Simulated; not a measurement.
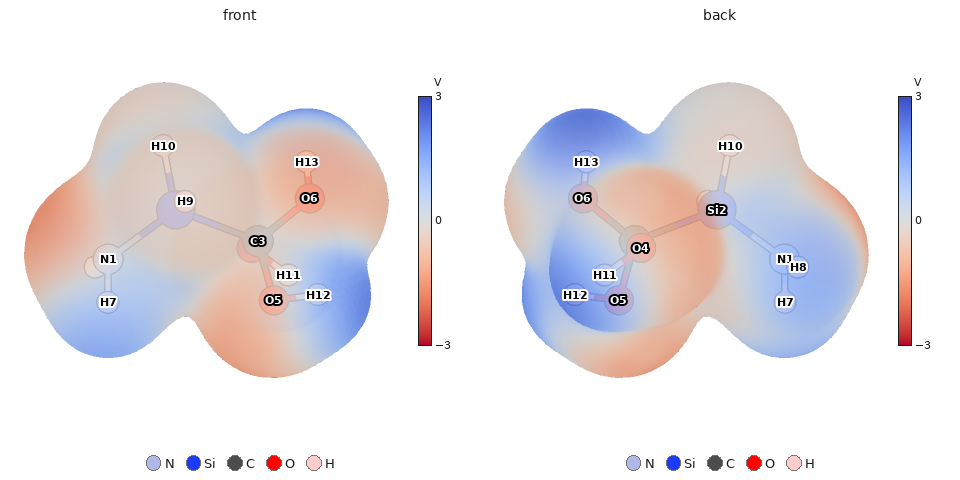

Figure. CH7NO3Si. The molecular electrostatic potential painted on the density surface at 0.002 e/bohr³, seen from the front and from behind; the colour scale runs from red (negative) to blue (positive).

Level of theory: RKS PBE-D4/def2-SVP.

Input file:

```
crystal:
  periodic: [false, false, false]
  atoms:
    - { symbol: "N", position_ang: [0.5312, -2.0954, -0.8768] }
    - { symbol: Si, position_ang: [0.1506, -1.2025, 0.5668] }
    - { symbol: C, position_ang: [-0.2062, 0.7402, 0.1953] }
    - { symbol: O, position_ang: [-1.1657, 0.9911, -0.6961] }
    - { symbol: O, position_ang: [0.9281, 1.3954, -0.408] }
    - { symbol: O, position_ang: [-0.4858, 1.5324, 1.3456] }
    - { symbol: H, position_ang: [1.294, -1.591, -1.3451] }
    - { symbol: H, position_ang: [-0.2741, -1.9099, -1.5181] }
    - { symbol: H, position_ang: [1.3471, -1.3542, 1.4802] }
    - { symbol: H, position_ang: [-1.0451, -1.8275, 1.1913] }
    - { symbol: H, position_ang: [-0.7911, 1.4438, -1.3958] }
    - { symbol: H, position_ang: [1.1955, 2.0448, 0.3234] }
    - { symbol: H, position_ang: [-1.458, 1.7981, 1.152] }
basis:
  gaussian: { orbitals: def2-SVP }
hamiltonian:
  xc: pbe
  dispersion: d4
relax:
  f_tol: 0.02
  max_steps: 50
output:
  orbitals: {}
```

Launched as:

```sh
dft run input.yaml --threads 2 --pin off --max-ram 3072MiB --backend cpu --events-out ev --progress --plain --runs-dir out
```

The fields are those of the relaxed geometry.

> Which sites attract a positive test charge, and which a negative one?

A positive charge is drawn to the negative regions and a negative charge to the positive ones. The most negative region (about −1.5 V) lies over N1, the most positive (about +2.3 V) over H13. N1 is a likely acceptor of a hydrogen bond.

The PBE-D4/def2-SVP relaxation behind this (13 atoms in its input) took 46 s (wall time) on 2 threads of Arm Neoverse V1, with a peak memory of 0.17 GiB. The host was shared, so the time is rough. The program was a development build.
